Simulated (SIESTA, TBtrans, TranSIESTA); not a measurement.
**Green-function transport: Na chain with CO on top of one atom (relaxed at zero bias, lead layers held)**

Aim: the current through Na chain with CO on top of one atom (relaxed at zero bias, lead layers held) as the bias grows, with the potential solved under bias. The current runs along the third cell vector; the first and last atoms are layers of the leads.

Main program and level: SIESTA 5.4.2, TranSIESTA 5.4.2 and TBtrans 5.4.2; PBEsol, numerical atomic orbitals (DZP), PseudoDojo norm-conserving files converted to PSML; Green functions with half-infinite leads, in the first sound run; inputs show where later runs differ.

### 1. Starting point

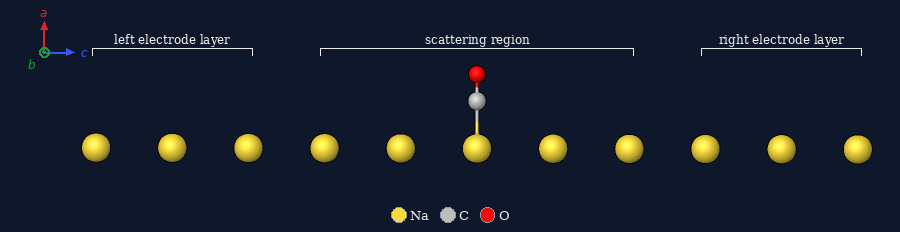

Start, viewed from the side, with the c axis across the page; sodium yellow, carbon light grey, oxygen red.

The cell holds 13 atoms: 11 Na, 1 C and 1 O. Its edges and angles: a = 9.000 Å, b = 9.000 Å, c = 36.300 Å, α = 90.0°, β = 90.0°, γ = 90.0°. Regions: left electrode layer, 3 atoms (3 Na); scattering region, 7 atoms (5 Na, 1 C and 1 O); right electrode layer, 3 atoms (3 Na). Vacuum lies along a and b. The structure's axis is c.

### 2. Relaxing the channel

The cell was put together by a script, and a conductance hangs on how the channel binds, so the channel relaxes first, in a cell of fixed length. The input lists the atoms that are held; the electrode layers are among them, since they must match the electrode run.

RELAX.fdf reads:

```
SystemLabel RELAX
NumberOfAtoms 13
NumberOfSpecies 3
%block ChemicalSpeciesLabel
  1 11 Na
  2 6 C
  3 8 O
%endblock ChemicalSpeciesLabel
LatticeConstant 1.0 Ang
%block LatticeVectors
  9.000000 0.000000 0.000000
  0.000000 9.000000 0.000000
  0.000000 0.000000 36.300000
%endblock LatticeVectors
AtomicCoordinatesFormat Ang
%block AtomicCoordinatesAndAtomicSpecies
  4.500000 4.500000 1.650000 1
  4.500000 4.500000 4.950000 1
  4.500000 4.500000 8.250000 1
  4.500000 4.500000 11.550000 1
  4.500000 4.500000 14.850000 1
  4.500000 4.500000 18.150000 1
  6.544200 4.500000 18.150000 2
  7.704200 4.500000 18.150000 3
  4.500000 4.500000 21.450000 1
  4.500000 4.500000 24.750000 1
  4.500000 4.500000 28.050000 1
  4.500000 4.500000 31.350000 1
  4.500000 4.500000 34.650000 1
%endblock AtomicCoordinatesAndAtomicSpecies
XC.Functional GGA
XC.Authors PBEsol
PAO.BasisSize DZP
PAO.EnergyShift 0.01 Ry
PAO.SplitNorm 0.15
Mesh.Cutoff 300 Ry
ElectronicTemperature 800 K
Spin non-polarized
MaxSCFIterations 100
SCF.MustConverge false
SCF.DM.Tolerance 0.0002
SCF.H.Tolerance 0.002 eV
SCF.Mixer.Method Pulay
SCF.Mixer.Weight 0.1
SCF.Mixer.History 10
WriteMullikenPop 1
%block kgrid.MonkhorstPack
  1 0 0 0.0
  0 1 0 0.0
  0 0 3 0.0
%endblock kgrid.MonkhorstPack
MD.TypeOfRun Broyden
MD.Steps 40
MD.MaxForceTol 0.05 eV/Ang
MD.MaxDispl 0.15 Ang
Geometry.Must.Converge false
WriteForces true
WriteMDXmol true
%block Geometry.Constraints
  atom [1 -- 3]
  atom [11 -- 13]
%endblock Geometry.Constraints
```

Command:

```console
OMP_NUM_THREADS=1 mpirun -n 4 siesta RELAX.fdf > relax.out
```

The program printed:

```text
[set-up: chosen lines alone; mixer, timer, moment and ruler lines and repeats of a warning are left out throughout]
                           *  WELCOME TO SIESTA  *
reinit: Reading from file RELAX.fdf
reinit: System Label: RELAX
Semicore shell(s) with  8 electrons included in the valence for Na
%block PAO.Basis                 # Define Basis set
# WARNING: This information might be incomplete!
Na                    4                    # Species label, number of l-shells
 n=2   0   1                         # n, l, Nzeta
   2.609
   1.000
 n=3   0   2                         # n, l, Nzeta
   8.826      6.675
   1.000      1.000
 n=2   1   1                         # n, l, Nzeta
   3.003
   1.000
 n=3   1   1                         # n, l, Nzeta
   8.826
   1.000
C                     2                    # Species label, number of l-shells
 n=2   0   2                         # n, l, Nzeta
   4.484      3.054
   1.000      1.000
 n=2   1   2 P   1                   # n, l, Nzeta, Polarization, NzetaPol
   5.414      3.681
   1.000      1.000
O                     2                    # Species label, number of l-shells
 n=2   0   2                         # n, l, Nzeta
   3.540      2.304
   1.000      1.000
 n=2   1   2 P   1                   # n, l, Nzeta, Polarization, NzetaPol
   4.291      2.777
   1.000      1.000
%endblock PAO.Basis
siesta: System type = bulk
initatomlists: Number of atoms, orbitals, and projectors:     13   125   109
redata: Spin configuration                          = none
redata: Mesh Cutoff                                 =   300.0000 Ry
redata: Max. number of SCF Iter                     =      100
Total number of electrons:   109.000000
siesta: k-grid: Number of k-points = 2
  [ 1 -- 3 ]
  [ 11 -- 13 ]
                        Begin Broyden opt. move =      0
Attempting to read DM from file... Failed...
InitMesh: MESH = 96 x 96 x 384 = 3538944
InitMesh: Mesh cutoff (required, used) =   300.000   309.280 Ry
[...]
iscf     Eharris(eV)        E_KS(eV)     FreeEng(eV)     dDmax    Ef(eV) dHmax(eV)
   scf:    1   -14242.727843   -14244.736812   -14244.919427  0.860758 -2.722327 13.455880
   scf:    2   -14226.223088   -14244.145527   -14244.262872  0.511005 -2.540954 11.661661
   scf:    3   -14250.630032   -14249.871557   -14249.994732  0.185900 -2.615886  2.620758
   scf:    4   -14249.968422   -14249.927064   -14250.051141  0.015665 -2.630780  1.952818
   scf:    5   -14249.967921   -14249.970217   -14250.096006  0.038385 -2.674920  0.864772
   scf:    6   -14249.974027   -14249.995099   -14250.121037  0.025425 -2.699747  0.568910
   scf:    7   -14249.983511   -14250.000372   -14250.127705  0.025980 -2.705126  0.339589
   scf:    8   -14250.003293   -14250.002594   -14250.130048  0.006611 -2.699433  0.277472
   scf:    9   -14250.004743   -14250.004885   -14250.131605  0.010892 -2.695094  0.075251
   scf:   10   -14250.004992   -14250.005090   -14250.131845  0.002812 -2.694173  0.017626
   scf:   11   -14250.005126   -14250.005109   -14250.131859  0.000190 -2.694103  0.014370
   scf:   12   -14250.004910   -14250.005036   -14250.131850  0.000628 -2.693425  0.027528
[... 99 or more further cycles, with the geometry moves between them ...]
   scf:    5   -14250.328373   -14250.328435   -14250.451501  0.000724 -2.692306  0.003339
   scf:    6   -14250.328419   -14250.328427   -14250.451501  0.000121 -2.692432  0.003615
   scf:    7   -14250.328463   -14250.328445   -14250.451501  0.000174 -2.692490  0.001513
SCF Convergence by DM+H criterion
max |DM_out - DM_in|         :     0.0001738362
max |H_out - H_in|      (eV) :     0.0015127789
SCF cycle converged after 7 iterations
[...]
siesta: E_KS(eV) =           -14250.3284
[...]
Max    0.276181    constrained
[...]
Begin Broyden opt. move =      9
[...]
InitMesh: MESH = 96 x 96 x 384 = 3538944
InitMesh: Mesh cutoff (required, used) =   300.000   309.280 Ry
[...]
iscf     Eharris(eV)        E_KS(eV)     FreeEng(eV)     dDmax    Ef(eV) dHmax(eV)
   scf:    1   -14250.317409   -14250.319756   -14250.444332  0.020771 -2.696657  0.588979
   scf:    2   -14244.173081   -14248.314435   -14248.433374  0.097822 -2.646078  6.096014
   scf:    3   -14250.394553   -14250.328812   -14250.452562  0.091534 -2.693514  0.124326
   scf:    4   -14250.329706   -14250.329342   -14250.452867  0.002894 -2.693108  0.027207
   scf:    5   -14250.329545   -14250.329456   -14250.452892  0.001056 -2.693144  0.010845
   scf:    6   -14250.329389   -14250.329425   -14250.452893  0.000403 -2.693418  0.009583
   scf:    7   -14250.329472   -14250.329450   -14250.452896  0.000353 -2.693424  0.003257
   scf:    8   -14250.329444   -14250.329447   -14250.452896  0.000067 -2.693455  0.002242
   scf:    9   -14250.329435   -14250.329441   -14250.452896  0.000072 -2.693489  0.000595
SCF Convergence by DM+H criterion
max |DM_out - DM_in|         :     0.0000716398
max |H_out - H_in|      (eV) :     0.0005946257
SCF cycle converged after 9 iterations
[...]
siesta: E_KS(eV) =           -14250.3294
[...]
Max    0.043994    constrained
[...]
outcoor: Relaxed atomic coordinates (Ang):
[...]
siesta: Final energy (eV):
siesta:  Band Struct. =   -3219.106766
siesta:       Kinetic =    8744.935719
siesta:       Hartree =   10415.828504
siesta:         Edftu =       0.000000
siesta:       Eso     =       0.000000
siesta:    Ext. field =       0.000000
siesta:         Exch. =   -2047.912111
siesta:         Corr. =    -131.304506
siesta:     Bulk bias =       0.000000
siesta:   Exch.-corr. =   -2179.216616
siesta:  Ion-electron =  -29982.587357
siesta:       Ion-ion =   -1249.289690
siesta:       Ekinion =       0.000000
siesta: D3 dispersion =       0.000000
siesta:         Total =  -14250.329441
siesta:         Fermi =      -2.693489
[...]
WARNING: BASIS_ENTHALPY and BASIS_HARRIS_ENTHALPY files are deprecated. They will be removed in future releases.
[...]
Mulliken Atomic Populations:
Atom #   charge [q] valence [e]  Species
     1    -0.002607    9.002607  Na
     2     0.010142    8.989858  Na
     3    -0.015899    9.015899  Na
     4     0.010610    8.989390  Na
     5    -0.071020    9.071020  Na
     6     0.108688    8.891312  Na
     7    -0.227895    4.227895  C
     8     0.256754    5.743246  O
     9    -0.071020    9.071020  Na
    10     0.010610    8.989390  Na
    11    -0.015899    9.015899  Na
    12     0.010142    8.989858  Na
    13    -0.002607    9.002607  Na
--------------------
 Total    -0.000000
[...]
Job completed
Job completed
```

Wall time 2.2 min (4 MPI ranks of Arm Neoverse V2, shared host); peak memory 1.2 GiB.

Step by step:

| step | energy less that of the first step (eV) |
| --- | --- |
| 1 | 0.0000 |
| 2 | -0.1148 |
| 3 | -0.1456 |
| 4 | -0.2860 |
| 5 | -0.3154 |
| 6 | -0.3143 |
| 7 | -0.3157 |
| 8 | -0.3240 |
| 9 | -0.3233 |

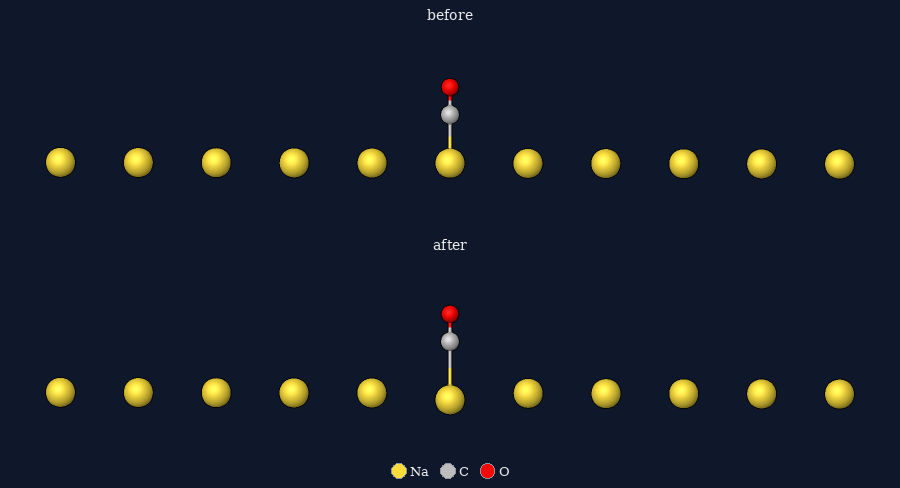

Before and after, at one scale.

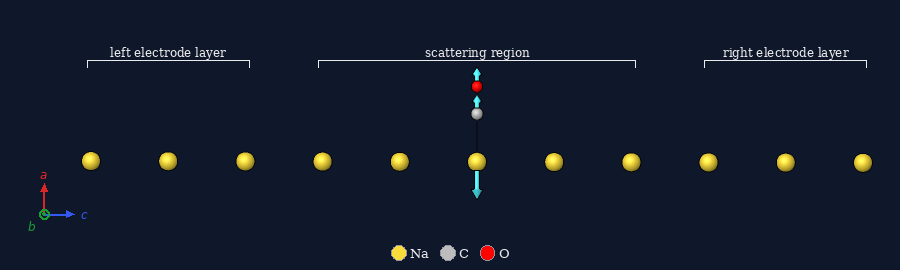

Displacements in the relaxation, exaggerated; the longest in the cell stands for 0.28 Å.

The atoms that moved most (Å):

| atom | dx | dy | dz | length |
| --- | --- | --- | --- | --- |
| Na6 | -0.278 | 0.000 | 0.000 | 0.278 |
| O8 | 0.136 | 0.000 | 0.000 | 0.136 |
| C7 | 0.134 | 0.000 | 0.000 | 0.134 |
| Na9 | 0.003 | 0.000 | 0.012 | 0.012 |
| Na5 | 0.003 | 0.000 | -0.012 | 0.012 |
| Na10 | -0.001 | 0.000 | 0.009 | 0.010 |
| Na4 | -0.001 | 0.000 | -0.009 | 0.010 |

The relaxed structure:

```xyz
13
Lattice="9.0000 0.0000 0.0000 0.0000 9.0000 0.0000 0.0000 0.0000 36.3000" Properties=species:S:1:pos:R:3
Na    4.5000    4.5000    1.6500
Na    4.5000    4.5000    4.9500
Na    4.5000    4.5000    8.2500
Na    4.4986    4.5000   11.5405
Na    4.5026    4.5000   14.8383
Na    4.2216    4.5000   18.1500
C     6.6780    4.5000   18.1500
O     7.8405    4.5000   18.1500
Na    4.5026    4.5000   21.4617
Na    4.4986    4.5000   24.7595
Na    4.5000    4.5000   28.0500
Na    4.5000    4.5000   31.3500
Na    4.5000    4.5000   34.6500
```

This step gave:

| Item | Value |
| --- | --- |
| free energy | -14250.4529 eV |
| Fermi energy | -2.693 eV |
| orbitals | 125 |
| largest force component on a free atom | 0.04399 eV/Å |
| geometry steps | 10 |

The path lists 9 of the run's 10 geometries; the energy of the last one is missing from the table. From the first geometry to the last the energy changes by -0.324 eV.

### 3. Bulk run of the lead

This step: PBEsol, numerical atomic orbitals (DZP), PseudoDojo norm-conserving files converted to PSML; periodic bulk run (SIESTA 5.4.2).

System of this step: principal layer of the lead. The cell holds 3 atoms: 3 Na. Cell: a = 9.000 Å, b = 9.000 Å, c = 9.900 Å, α = 90.0°, β = 90.0°, γ = 90.0°. Vacuum lies along a and b. The structure's axis is c.

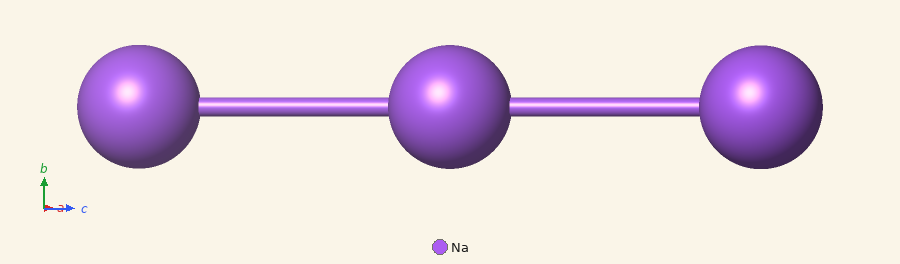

The cell of this step (sodium purple).

The half-infinite leads enter through self-energies, which come from the Hamiltonian of one bulk principal layer. This run also gives the lead's Fermi level, to which the junction is matched.

ELEC.fdf reads:

```
SystemLabel ELEC
NumberOfAtoms 3
NumberOfSpecies 3
%block ChemicalSpeciesLabel
  1 11 Na
  2 6 C
  3 8 O
%endblock ChemicalSpeciesLabel
LatticeConstant 1.0 Ang
%block LatticeVectors
  9.000000 0.000000 0.000000
  0.000000 9.000000 0.000000
  0.000000 0.000000 9.900000
%endblock LatticeVectors
AtomicCoordinatesFormat Ang
%block AtomicCoordinatesAndAtomicSpecies
  4.500000 4.500000 1.650000 1
  4.500000 4.500000 4.950000 1
  4.500000 4.500000 8.250000 1
%endblock AtomicCoordinatesAndAtomicSpecies
XC.Functional GGA
XC.Authors PBEsol
PAO.BasisSize DZP
PAO.EnergyShift 0.01 Ry
PAO.SplitNorm 0.15
Mesh.Cutoff 300 Ry
ElectronicTemperature 300 K
Spin non-polarized
MaxSCFIterations 200
SCF.MustConverge true
SCF.DM.Tolerance 0.0001
SCF.H.Tolerance 0.001 eV
SCF.Mixer.Method Pulay
SCF.Mixer.Weight 0.1
SCF.Mixer.History 10
WriteMullikenPop 1
%block kgrid.MonkhorstPack
  1 0 0 0.0
  0 1 0 0.0
  0 0 32 0.0
%endblock kgrid.MonkhorstPack
Diag.ParallelOverK true
TS.HS.Save true
TS.DE.Save true
```

Command:

```console
OMP_NUM_THREADS=1 mpirun -n 4 siesta ELEC.fdf > main.lead.out
```

The program printed:

```text
[set-up: chosen lines alone; mixer, timer, moment and ruler lines and repeats of a warning are left out throughout]
                           *  WELCOME TO SIESTA  *
reinit: Reading from file ELEC.fdf
reinit: System Label: ELEC
Semicore shell(s) with  8 electrons included in the valence for Na
%block PAO.Basis                 # Define Basis set
# WARNING: This information might be incomplete!
Na                    4                    # Species label, number of l-shells
 n=2   0   1                         # n, l, Nzeta
   2.609
   1.000
 n=3   0   2                         # n, l, Nzeta
   8.826      6.675
   1.000      1.000
 n=2   1   1                         # n, l, Nzeta
   3.003
   1.000
 n=3   1   1                         # n, l, Nzeta
   8.826
   1.000
C                     2                    # Species label, number of l-shells
 n=2   0   2                         # n, l, Nzeta
   4.484      3.054
   1.000      1.000
 n=2   1   2 P   1                   # n, l, Nzeta, Polarization, NzetaPol
   5.414      3.681
   1.000      1.000
O                     2                    # Species label, number of l-shells
 n=2   0   2                         # n, l, Nzeta
   3.540      2.304
   1.000      1.000
 n=2   1   2 P   1                   # n, l, Nzeta, Polarization, NzetaPol
   4.291      2.777
   1.000      1.000
%endblock PAO.Basis
siesta: System type = bulk
initatomlists: Number of atoms, orbitals, and projectors:      3    27    24
redata: Spin configuration                          = none
redata: Mesh Cutoff                                 =   300.0000 Ry
redata: Max. number of SCF Iter                     =      200
Total number of electrons:    27.000000
siesta: k-grid: Number of k-points = 17
Attempting to read DM from file... Failed...
InitMesh: MESH = 96 x 96 x 108 = 995328
InitMesh: Mesh cutoff (required, used) =   300.000   314.456 Ry
[...]
iscf     Eharris(eV)        E_KS(eV)     FreeEng(eV)     dDmax    Ef(eV) dHmax(eV)
   scf:    1    -3722.011022    -3720.369138    -3720.372948  0.698909 -2.606464  1.566747
   scf:    2    -3720.378522    -3720.373849    -3720.377660  0.007227 -2.620481  1.381423
   scf:    3    -3720.404823    -3720.390295    -3720.394107  0.051893 -2.722222  0.023994
   scf:    4    -3720.390277    -3720.390292    -3720.394106  0.004794 -2.709370  0.069832
   scf:    5    -3720.390355    -3720.390325    -3720.394139  0.002198 -2.701686  0.003928
   scf:    6    -3720.390325    -3720.390325    -3720.394139  0.000101 -2.701249  0.000225
mix: Pulay -- inversion failed, > SVD [rank/size] 3 / 5
   scf:    7    -3720.390325    -3720.390325    -3720.394139  0.000006 -2.701284  0.000002
SCF Convergence by DM+H criterion
max |DM_out - DM_in|         :     0.0000063817
max |H_out - H_in|      (eV) :     0.0000023896
SCF cycle converged after 7 iterations
[...]
siesta: E_KS(eV) =            -3720.3903
[...]
Max    0.000000    constrained
[...]
siesta: Final energy (eV):
siesta:  Band Struct. =    -837.995554
siesta:       Kinetic =    2277.356846
siesta:       Hartree =    2620.457616
siesta:         Edftu =       0.000000
siesta:       Eso     =       0.000000
siesta:    Ext. field =       0.000000
siesta:         Exch. =    -516.993145
siesta:         Corr. =     -32.361158
siesta:     Bulk bias =       0.000000
siesta:   Exch.-corr. =    -549.354303
siesta:  Ion-electron =   -7639.021319
siesta:       Ion-ion =    -429.829165
siesta:       Ekinion =       0.000000
siesta: D3 dispersion =       0.000000
siesta:         Total =   -3720.390325
siesta:         Fermi =      -2.701284
[...]
WARNING: BASIS_ENTHALPY and BASIS_HARRIS_ENTHALPY files are deprecated. They will be removed in future releases.
[...]
Mulliken Atomic Populations:
Atom #   charge [q] valence [e]  Species
     1    -0.000000    9.000000  Na
     2    -0.000000    9.000000  Na
     3     0.000000    9.000000  Na
--------------------
 Total    -0.000000
[...]
Job completed
Job completed
```

It took 3.5 s on 4 MPI ranks; peak memory 0.8 GiB.

Numbers from this step:

| Property | Result |
| --- | --- |
| free energy | -3720.3941 eV |
| Fermi energy | -2.701 eV |
| orbitals | 27 |
| largest coupling past the next principal layer | 0 eV |

SIESTA lists orbital radii in bohr. The longest on the lead's atoms, 8.83 bohr, is 4.67 Å, so two such orbitals overlap up to 9.34 Å; the nearest atoms of layers two apart are 13.20 Å apart. The projectors of the pseudopotentials let the Hamiltonian reach a little farther than the overlap.

The open system couples each principal layer to its neighbours alone. The stored Hamiltonian has no element past the next layer.

[end of part 1 of 5]

[Logs are printed without paths, hosts, clocks, repeated set-up lines and the standing remarks that a program may print on its own settings, such as how far it seeks lower states.]

[Hosts, paths, dates, database ids (printed as entryN), source tags and the programs' standing remarks are cut or masked in the printed files.]

[The hand estimate by Mott's formula is printed only where it lies within 25 % of the full integral.]
